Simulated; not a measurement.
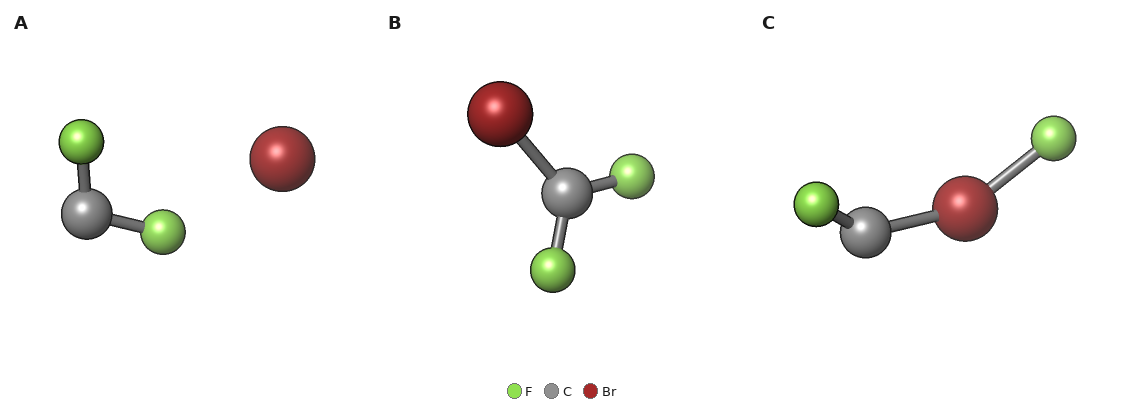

3 stationary structures of one formula. State: charge +1, singlet. Geometries: PBE-D4/def2-SVP. Electronic energies: PBE-D4/def2-SVP, without zero-point energy. No frequency run is at hand to confirm each as a minimum.

Rank them by energy, lowest first.

Answer. B is lowest (C2v); C lies 4.142 eV above it (Cs), A lies 4.512 eV above it (Cs).

Run times: 3 timed runs behind this (inputs of 4 atoms) took 7.5 to 77 s of wall time each, on 2 threads of Arm Neoverse V2. The hosts were shared with other jobs. The program was a development build.
